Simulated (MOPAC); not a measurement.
# Geometry relaxation, with input and output: CHClFNOSi (part 1 of 2)

- system: CHClFNOSi
- method: PM6-D3, closed shell, dispersion D3 (MOPAC 23.2.5)

The atoms were displaced at random from an optimised geometry.

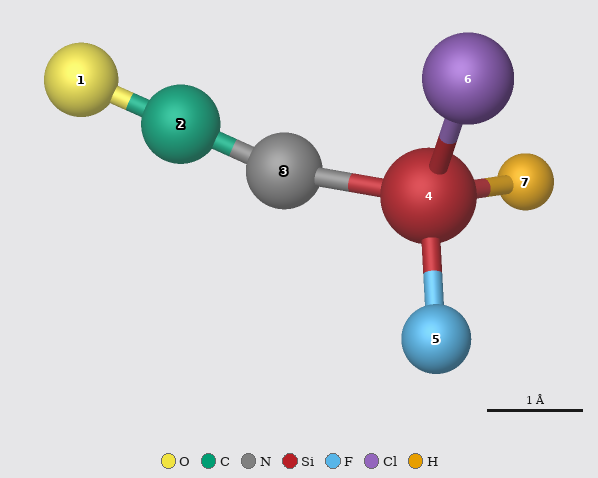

Figure 1. The starting structure (ball-and-stick view, seen at a tilt; atoms are numbered from 1 in the order of the input). Bond lengths as drawn: Cl–Si 2.03 Å, C–N 1.20 Å, C–O 1.15 Å, F–Si 1.60 Å, H–Si 1.46 Å and N–Si 1.66 Å.

Input (chclfnosi.mop):
```
PM6-D3 CYCLES=300 GNORM=0.02 PRECISE DISP MULLIK THREADS=1 AUX(PRECISION=6)
job CHClFNOSi

O      0.807677    -2.349367     1.659251
C      0.521454    -1.559555     0.871561
N      0.209004    -0.771527     0.027590
Si    -0.270366     0.695821    -0.580414
F      0.912801     1.290776    -1.480666
Cl    -0.661445     2.031797     0.890407
H     -1.446099     0.550731    -1.440375
```

Machine: 1 thread of Arm Neoverse N1, 54 GiB of memory available, shared host.

Launched with:
```bash
mopac chclfnosi.mop
```

The program's output:
```
MOPAC v23.2.5
PM6-D3 CALCULATION RESULTS

 *  PM6-D3     - CORRECT DISPERSION USING D3 METHOD
 *  PRECISE    - TIGHTER CRITERIA TO BE USED
 *  THREADS=1  - MULTI-THREADING NOT USED
 *  CYCLES=    - DO A MAXIMUM OF 300 STEPS
 *  GNORM      - EXIT WHEN GRADIENT NORM DROPS BELOW 0.020
 *  AUX        - OUTPUT AUXILIARY INFORMATION
 *  DISP       - PRINT DISPERSION AND HYDROGEN BOND ENERGIES
 *  MULLIK     - THE MULLIKEN ANALYSIS TO BE PERFORMED
PM6-D3 CYCLES=300 GNORM=0.02 PRECISE DISP MULLIK THREADS=1 AUX(PRECISION=6)
 job CHClFNOSi

   ATOM   CHEMICAL          X               Y               Z
  NUMBER   SYMBOL      (ANGSTROMS)     (ANGSTROMS)     (ANGSTROMS)

     1       O          0.80767700  *  -2.34936700  *   1.65925100  *
     2       C          0.52145400  *  -1.55955500  *   0.87156100  *
     3       N          0.20900400  *  -0.77152700  *   0.02759000  *
     4      Si         -0.27036600  *   0.69582100  *  -0.58041400  *
     5       F          0.91280100  *   1.29077600  *  -1.48066600  *
     6      Cl         -0.66144500  *   2.03179700  *   0.89040700  *
     7       H         -1.44609900  *   0.55073100  *  -1.44037500  *

          CARTESIAN COORDINATES

    NO.       ATOM           X           Y           Z

     1         O          0.8077     -2.3494      1.6593
     2         C          0.5215     -1.5596      0.8716
     3         N          0.2090     -0.7715      0.0276
     4        Si         -0.2704      0.6958     -0.5804
     5         F          0.9128      1.2908     -1.4807
     6        Cl         -0.6614      2.0318      0.8904
     7         H         -1.4461      0.5507     -1.4404

           Empirical Formula: C H N O Si F Cl  =     7 atoms

      MOLECULAR POINT GROUP   :   C1

      RHF CALCULATION, NO. OF DOUBLY OCCUPIED LEVELS = 17

          Geometry optimization using EF

          DIAGONAL MATRIX USED AS START HESSIAN
```

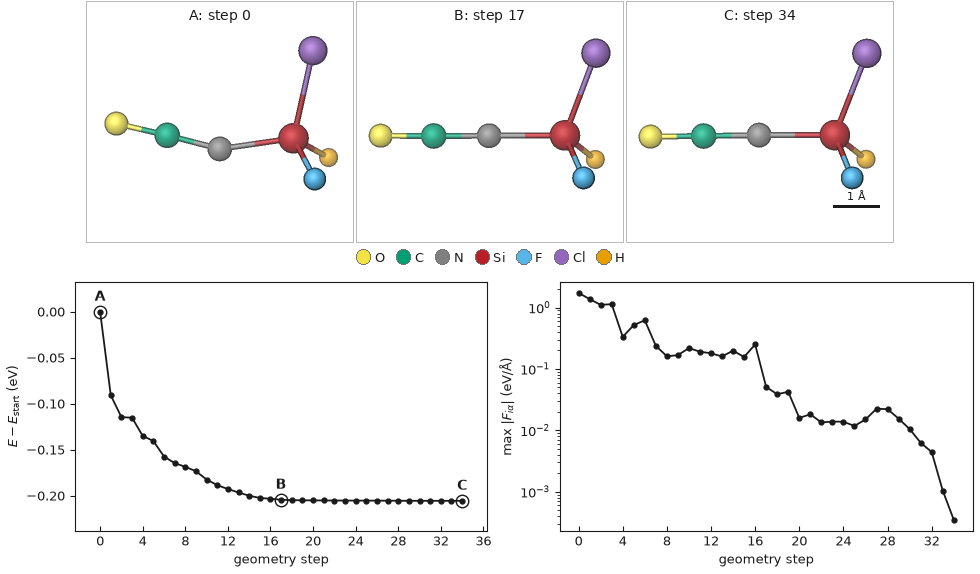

Figure 2. Frames of the relaxation (ball-and-stick view, seen on its broad side) above the curves, on which the letters mark them (steps are counted from 0).

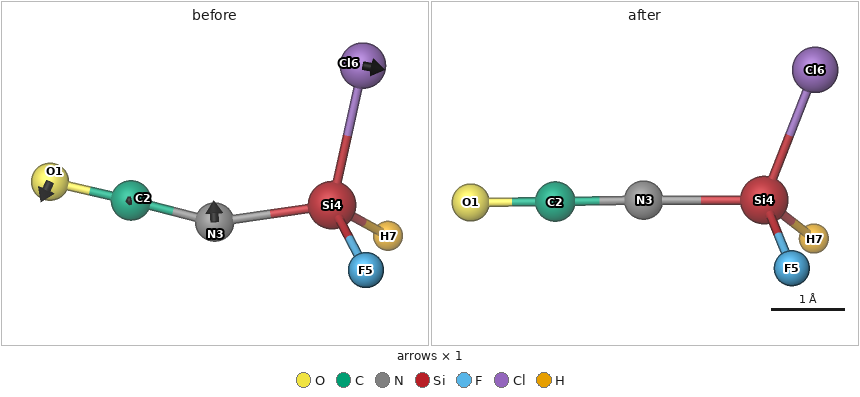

Figure 3. Before (left) and after (right) the relaxation, at one scale (ball-and-stick view, seen on its broad side). The black arrows give the displacements, at true length. The largest moves after the best rigid fit, 0.32 Å, are those of O1 and Cl6. Largest moves by element: O 0.32 Å, Cl 0.32 Å, N 0.30 Å, C 0.08 Å, H 0.08 Å, Si 0.08 Å. Distances before and after: Si4–Cl6 2.025 → 1.989 Å, N3–Si4 1.659 → 1.691 Å, Si4–F5 1.601 → 1.570 Å, Si4–H7 1.464 → 1.433 Å. Among the angles that change: C2–N3–Si4 156.4° → 172.0°, N3–Si4–F5 108.7° → 111.4°, F5–Si4–H7 107.5° → 105.4°. The energy falls by 0.206 eV in 34 geometry steps. Largest force component: 1.7 eV/Å at the start, 0.00035 eV/Å at the end. (Atoms are counted from 1 in the order of the input.)

```
 CYCLE:     1 TIME:   0.016 TIME LEFT:  2.00D  GRAD.:    95.651 HEAT: -182.9417
 CYCLE:     2 TIME:   0.016 TIME LEFT:  2.00D  GRAD.:    57.526 HEAT: -185.0358
 CYCLE:     3 TIME:   0.016 TIME LEFT:  2.00D  GRAD.:    43.269 HEAT: -185.5833
 CYCLE:     4 TIME:   0.008 TIME LEFT:  2.00D  GRAD.:    50.206 HEAT: -185.5974
 CYCLE:     5 TIME:   0.008 TIME LEFT:  2.00D  GRAD.:    14.731 HEAT: -186.0544
 CYCLE:     6 TIME:   0.000 TIME LEFT:  2.00D  GRAD.:    28.283 HEAT: -186.1801
 CYCLE:     7 TIME:   0.008 TIME LEFT:  2.00D  GRAD.:    23.813 HEAT: -186.5710
 CYCLE:     8 TIME:   0.008 TIME LEFT:  2.00D  GRAD.:    11.545 HEAT: -186.7356
 CYCLE:     9 TIME:   0.008 TIME LEFT:  2.00D  GRAD.:     6.607 HEAT: -186.8280
 CYCLE:    10 TIME:   0.008 TIME LEFT:  2.00D  GRAD.:     7.687 HEAT: -186.9398
 CYCLE:    11 TIME:   0.008 TIME LEFT:  2.00D  GRAD.:     9.211 HEAT: -187.1468
 CYCLE:    12 TIME:   0.008 TIME LEFT:  2.00D  GRAD.:     8.750 HEAT: -187.2870
 CYCLE:    13 TIME:   0.008 TIME LEFT:  2.00D  GRAD.:     7.637 HEAT: -187.3854
 CYCLE:    14 TIME:   0.008 TIME LEFT:  2.00D  GRAD.:     7.472 HEAT: -187.4719
 CYCLE:    15 TIME:   0.000 TIME LEFT:  2.00D  GRAD.:     9.484 HEAT: -187.5526
 CYCLE:    16 TIME:   0.008 TIME LEFT:  2.00D  GRAD.:     6.148 HEAT: -187.6089
 CYCLE:    17 TIME:   0.008 TIME LEFT:  2.00D  GRAD.:     9.667 HEAT: -187.6292
 CYCLE:    18 TIME:   0.008 TIME LEFT:  2.00D  GRAD.:     2.487 HEAT: -187.6547
 CYCLE:    19 TIME:   0.008 TIME LEFT:  2.00D  GRAD.:     1.875 HEAT: -187.6631
 CYCLE:    20 TIME:   0.008 TIME LEFT:  2.00D  GRAD.:     2.080 HEAT: -187.6682
 CYCLE:    21 TIME:   0.008 TIME LEFT:  2.00D  GRAD.:     0.898 HEAT: -187.6700
 CYCLE:    22 TIME:   0.000 TIME LEFT:  2.00D  GRAD.:     0.956 HEAT: -187.6717
 CYCLE:    23 TIME:   0.008 TIME LEFT:  2.00D  GRAD.:     0.662 HEAT: -187.6733
 CYCLE:    24 TIME:   0.008 TIME LEFT:  2.00D  GRAD.:     0.651 HEAT: -187.6742
 CYCLE:    25 TIME:   0.008 TIME LEFT:  2.00D  GRAD.:     0.687 HEAT: -187.6748
 CYCLE:    26 TIME:   0.000 TIME LEFT:  2.00D  GRAD.:     0.607 HEAT: -187.6756
 CYCLE:    27 TIME:   0.008 TIME LEFT:  2.00D  GRAD.:     0.661 HEAT: -187.6764
 CYCLE:    28 TIME:   0.008 TIME LEFT:  2.00D  GRAD.:     0.856 HEAT: -187.6774
 CYCLE:    29 TIME:   0.008 TIME LEFT:  2.00D  GRAD.:     0.931 HEAT: -187.6785
 CYCLE:    30 TIME:   0.008 TIME LEFT:  2.00D  GRAD.:     0.669 HEAT: -187.6800
 CYCLE:    31 TIME:   0.008 TIME LEFT:  2.00D  GRAD.:     0.374 HEAT: -187.6806
 CYCLE:    32 TIME:   0.008 TIME LEFT:  2.00D  GRAD.:     0.293 HEAT: -187.6809
 CYCLE:    33 TIME:   0.008 TIME LEFT:  2.00D  GRAD.:     0.200 HEAT: -187.6810
 CYCLE:    34 TIME:   0.000 TIME LEFT:  2.00D  GRAD.:     0.050 HEAT: -187.6810
 CYCLE:    35 TIME:   0.008 TIME LEFT:  2.00D  GRAD.:     0.016 HEAT: -187.6810

     GRADIENT =  0.01617 IS LESS THAN CUTOFF =  0.02000

 -------------------------------------------------------------------------------
 PM6-D3 CYCLES=300 GNORM=0.02 PRECISE DISP MULLIK THREADS=1 AUX(PRECISION=6)
 job CHClFNOSi

     GEOMETRY OPTIMISED USING EIGENVECTOR FOLLOWING (EF).
     SCF FIELD WAS ACHIEVED

                              PM6-D3 CALCULATION

          FINAL HEAT OF FORMATION =       -187.68099 KCAL/MOL =    -785.25727 KJ/MOL

          TOTAL ENERGY            =     -32515.92268 KCAL/MOL = ELECTRONIC ENERGY + CORE-CORE REPULSION
          ENERGY OF ATOMS         =      32329.77311 KCAL/MOL
                              SUM =       -186.14957 KCAL/MOL
          DISPERSION ENERGY       =         -1.48989 KCAL/MOL
          H-BOND ENERGY           =         -0.04153 KCAL/MOL
                              SUM =       -187.68099 KCAL/MOL = FINAL HEAT OF FORMATION

          TOTAL ENERGY            =      -1410.02386 EV
          ELECTRONIC ENERGY       =      -3695.21344 EV
          CORE-CORE REPULSION     =       2285.18958 EV
          COSMO AREA              =        134.31 SQUARE ANGSTROMS
          COSMO VOLUME            =        121.55 CUBIC ANGSTROMS

          GRADIENT NORM           =          0.01617          =       0.00611 PER ATOM
          IONIZATION POTENTIAL    =         11.463386 EV
          HOMO LUMO ENERGIES (EV) =        -11.463 -0.627
          NO. OF FILLED LEVELS    =         17
          MOLECULAR WEIGHT        =        125.5619         POINT GROUP:  C1

          MOLECULAR DIMENSIONS (Angstroms)

            Atom       Atom       Distance
           Cl     6    O     1     5.17726
            O     1    F     5     2.61802
            H     7    O     1     2.12069

          SCF CALCULATIONS        =         39

          WALL-CLOCK TIME         =      0.273 SECONDS
          COMPUTATION TIME        =      0.266 SECONDS

   ATOM   CHEMICAL          X               Y               Z
  NUMBER   SYMBOL      (ANGSTROMS)     (ANGSTROMS)     (ANGSTROMS)

     1       O          0.94157916  *  -2.60818573  *   1.47844682  *
     2       C          0.55759482  *  -1.66154900  *   0.90258105  *
     3       N          0.11463087  *  -0.69159795  *   0.30183910  *
     4      Si         -0.27885452  *   0.73404054  *  -0.51815570  *
     5       F          0.91620259  *   1.23160658  *  -1.40733013  *
     6      Cl         -0.72292262  *   2.23370731  *   0.71062849  *
     7       H         -1.35789020  *   0.49368464  *  -1.43025719  *

                             CARTESIAN COORDINATES

   1    O        0.941579163    -2.608185726     1.478446816
   2    C        0.557594825    -1.661548998     0.902581049
   3    N        0.114630874    -0.691597953     0.301839100
   4   Si       -0.278854520     0.734040545    -0.518155701
   5    F        0.916202586     1.231606580    -1.407330132
   6   Cl       -0.722922616     2.233707306     0.710628492
   7    H       -1.357890198     0.493684636    -1.430257193

           Empirical Formula: C H N O Si F Cl  =     7 atoms

      MOLECULAR POINT GROUP   :   C1

                  EIGENVALUES
 -41.00324 -34.20821 -33.06476 -26.31052 -21.67876 -18.15675 -17.16432 -17.15059
 -16.28969 -16.03709 -15.85615 -14.57342 -12.94541 -12.35268 -11.75055 -11.67291
 -11.46339  -0.62662  -0.42534  -0.03681   0.18512   0.62557   1.09057   1.36422
   2.05177   2.19536   3.03487   3.66392   4.68577   5.26629  87.80384  87.88583
  87.91293  88.19811  88.19861

              NET ATOMIC CHARGES AND DIPOLE CONTRIBUTIONS

  ATOM NO.   TYPE          CHARGE      No. of ELECS.   s-Pop       p-Pop       d-Pop
    1          O          -0.310291        6.3103     1.84714     4.46315
    2          C           0.598870        3.4011     1.04681     2.35432
    3          N          -0.518312        5.5183     1.54140     3.97691
    4         Si           0.578378        3.4216     1.00501     1.22120     1.19541
    5          F          -0.282737        7.2827     1.92848     5.35426
    6         Cl          -0.107932        7.1079     1.99145     5.11414     0.00234
    7          H           0.042024        0.9580     0.95798
 DIPOLE           X         Y         Z       TOTAL
 POINT-CHG.    -2.003     0.138    -0.544     2.080
 HYBRID         1.256    -0.449     0.647     1.483
 SUM           -0.747    -0.311     0.103     0.815

          ATOMIC ORBITAL ELECTRON POPULATIONS

     Atom    s        px        py        pz      x^2-y^2     xz        z^2       yz        xy
    1  O   1.84714   1.58170   1.35442   1.52702
    2  C   1.04681   0.76738   0.80614   0.78080
    3  N   1.54140   1.40016   1.21730   1.35944
    4 Si   1.00501   0.40903   0.37774   0.43442   0.25111   0.35823   0.15194   0.23626   0.19787
    5  F   1.92848   1.73929   1.83982   1.77515
    6 Cl   1.99145   1.82374   1.60089   1.68950   0.00050   0.00034   0.00029   0.00091   0.00030
    7  H   0.95798

           MULLIKEN POPULATION ANALYSIS

        MULLIKEN POPULATIONS AND CHARGES

      NO.  ATOM   POPULATION      CHARGE
        1    O     6.336412     -0.336412
        2    C     3.330160      0.669840
        3    N     5.744328     -0.744328
        4   Si     3.074156      0.925844
        5    F     7.330954     -0.330954
        6   Cl     7.234352     -0.234352
        7    H     0.949639      0.050361

 *                    *
 * JOB ENDED NORMALLY *
 *                    *

 TOTAL JOB TIME:             0.27 SECONDS

 == MOPAC DONE ==
```

Trajectory as extended XYZ (Å, eV, eV/Å), 35 frames, from step=0 to step=34:
```
7
Properties=species:S:1:pos:R:3:forces:R:3 step=0 energy=-7.93311
O     0.8077   -2.3494    1.6593    0.6470  -1.7365   1.6131
C     0.5215   -1.5596    0.8716    0.3706  -0.8297   0.7801
N     0.2090   -0.7715    0.0276   -0.7178   1.2903  -1.6048
Si   -0.2704    0.6958   -0.5804   -0.3334   1.6615  -0.9521
F     0.9128    1.2908   -1.4807   -0.6070  -0.0941   0.4005
Cl   -0.6614    2.0318    0.8904    0.1768  -0.3389  -0.4861
H    -1.4461    0.5507   -1.4404    0.4638   0.0475   0.2492
7
Properties=species:S:1:pos:R:3:forces:R:3 step=1 energy=-8.02391
O     0.8152   -2.3701    1.6809    0.1057  -0.2591   0.1353
C     0.5258   -1.5696    0.8824   -0.1877   0.5143  -0.6665
N     0.2029   -0.7571    0.0066    0.3021  -1.3726   1.2009
Si   -0.2734    0.7144   -0.5912   -0.3389   1.0819  -0.5014
F     0.9066    1.2896   -1.4745   -0.3168   0.1265   0.1091
Cl   -0.6587    2.0268    0.8872    0.1256  -0.1798  -0.3725
H    -1.4419    0.5512   -1.4364    0.3100   0.0889   0.0950
7
Properties=species:S:1:pos:R:3:forces:R:3 step=2 energy=-8.04766
O     0.8177   -2.3769    1.6864   -0.1487   0.4631  -0.5995
C     0.5255   -1.5670    0.8772    0.4155  -1.1076   1.0606
N     0.2041   -0.7676    0.0167   -0.2270   0.1651  -0.0622
Si   -0.2761    0.7279   -0.5978   -0.1715   0.2432  -0.0857
F     0.9034    1.2905   -1.4713   -0.1697   0.2018  -0.0274
Cl   -0.6568    2.0236    0.8834    0.0921  -0.0783  -0.2833
H    -1.4386    0.5521   -1.4346    0.2094   0.1129  -0.0025
7
Properties=species:S:1:pos:R:3:forces:R:3 step=3 energy=-8.04827
O     0.8173   -2.3740    1.6787    0.4276  -1.1356   0.9900
C     0.5286   -1.5779    0.8895   -0.3041   0.8766  -0.8879
N     0.2037   -0.7735    0.0244   -0.2599   0.3463   0.0181
Si   -0.2785    0.7373   -0.6013    0.0522  -0.5039   0.2205
F     0.9010    1.2936   -1.4694   -0.0886   0.2425  -0.1045
Cl   -0.6548    2.0208    0.8782    0.0471   0.0508  -0.1615
H    -1.4348    0.5540   -1.4339    0.1257   0.1234  -0.0747
7
Properties=species:S:1:pos:R:3:forces:R:3 step=4 energy=-8.06808
O     0.8199   -2.3864    1.6838    0.0907  -0.1863   0.0261
C     0.5294   -1.5800    0.8862   -0.0529   0.1150  -0.1161
N     0.1987   -0.7653    0.0302   -0.0678  -0.1638   0.3332
Si   -0.2788    0.7332   -0.5943    0.1013  -0.1495  -0.2154
F     0.8994    1.3034   -1.4718   -0.2065   0.1339   0.0199
Cl   -0.6529    2.0208    0.8690    0.0020   0.1585  -0.0187
H    -1.4317    0.5586   -1.4370    0.1332   0.0921  -0.0291
7
Properties=species:S:1:pos:R:3:forces:R:3 step=5 energy=-8.07353
O     0.8251   -2.4056    1.6837   -0.1041   0.3768  -0.4987
C     0.5303   -1.5833    0.8915    0.1646  -0.5186   0.5000
N     0.1920   -0.7584    0.0529   -0.0644  -0.1342   0.1544
Si   -0.2760    0.7225   -0.6149   -0.0352   0.2359   0.5067
F     0.8922    1.3173   -1.4689   -0.0207   0.1353  -0.1539
Cl   -0.6509    2.0293    0.8688    0.0652  -0.1115  -0.3182
H    -1.4260    0.5667   -1.4423   -0.0054   0.0162  -0.1904
7
Properties=species:S:1:pos:R:3:forces:R:3 step=6 energy=-8.09048
O     0.8300   -2.4249    1.6766   -0.0698   0.3062  -0.3967
C     0.5316   -1.5912    0.8992    0.1874  -0.6198   0.5566
N     0.1855   -0.7581    0.0763   -0.1162   0.1152  -0.0734
Si   -0.2741    0.7234   -0.6027   -0.0205   0.0886  -0.0348
F     0.8848    1.3342   -1.4720   -0.0814  -0.0028  -0.0246
Cl   -0.6483    2.0322    0.8490   -0.0292   0.1186  -0.0235
H    -1.4191    0.5745   -1.4603    0.1297  -0.0060  -0.0037
7
Properties=species:S:1:pos:R:3:forces:R:3 step=7 energy=-8.09762
O     0.8358   -2.4439    1.6707    0.0457  -0.0219  -0.1136
C     0.5349   -1.6070    0.9063   -0.1057   0.1474  -0.0940
N     0.1777   -0.7526    0.1002    0.0528  -0.2385   0.1940
Si   -0.2721    0.7218   -0.6002    0.0150   0.0595  -0.1158
F     0.8781    1.3485   -1.4740   -0.0691  -0.0878   0.0139
Cl   -0.6479    2.0406    0.8350   -0.0715   0.1858   0.0703
H    -1.4088    0.5807   -1.4730    0.1328  -0.0446   0.0453
7
Properties=species:S:1:pos:R:3:forces:R:3 step=8 energy=-8.10163
O     0.8417   -2.4595    1.6616    0.0553  -0.0539  -0.0320
C     0.5345   -1.6102    0.9141   -0.0507   0.0195  -0.0533
N     0.1744   -0.7537    0.1159   -0.0355   0.0613  -0.0173
Si   -0.2698    0.7215   -0.5996    0.0031  -0.0222  -0.0007
F     0.8741    1.3529   -1.4739   -0.0080  -0.1017  -0.0056
Cl   -0.6500    2.0505    0.8272   -0.0725   0.1609   0.0631
H    -1.4003    0.5816   -1.4787    0.1083  -0.0639   0.0458
```
